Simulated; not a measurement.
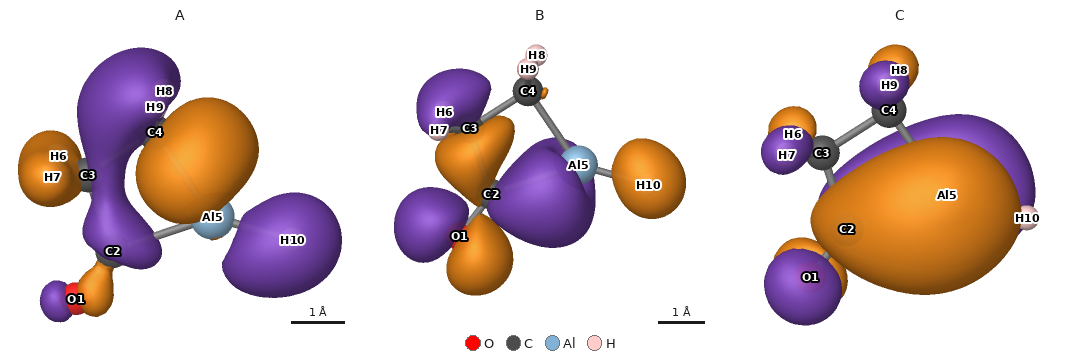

*C$_{3}$H$_{5}$AlO (SMILES O=[C]1C[CH2][AlH]1). Three frontier orbitals at ±0.08 Å⁻³ᐟ² (orange and purple are the two phases), in no order.*

Geometry: PBE0-D4/def2-TZVP.

The calculation used RKS PBE0-D4/def2-TZVPP.

```xyz
10

O     1.3659   -1.6830   -1.3668
C     0.7243   -0.7957   -0.8879
C     0.2948   -0.6822    0.6022
C    -0.5701    0.5910    0.6968
Al   -0.2690    0.9664   -1.2174
H    -0.2285   -1.6012    0.8856
H     1.2072   -0.6311    1.2066
H    -1.6065    0.3847    0.9733
H    -0.1920    1.3242    1.4111
H    -0.6431    2.0759   -2.3006
```

Order the three orbitals by energy and name them.

A is the HOMO−1 (−7.79 eV). It lies mainly on C4 (about 45 %), Al5 (about 20 %), H10 (about 10 %) and C3 (about 10 %). B is the HOMO (−6.06 eV). It lies mainly on O1 (about 35 %), C2 (about 20 %), Al5 (about 20 %) and C3 (about 15 %). C is the LUMO (−2.30 eV). By Hirshfeld shares it lies mainly on Al5 (about 55 %), C2 (about 20 %) and O1 (about 10 %).

What is the HOMO–LUMO gap?

3.76 eV between the orbital energies.

Cost: the PBE0-D4/def2-TZVPP single point behind this (10 atoms in its input) took 4.9 s of wall time on 2 threads of Intel Xeon Platinum 8259CL. Command: `dft run in.yaml --threads 2 --pin off --events-out ev --progress --plain --max-ram 4352MiB`. The host was shared, so the time is rough. The program was a development build.
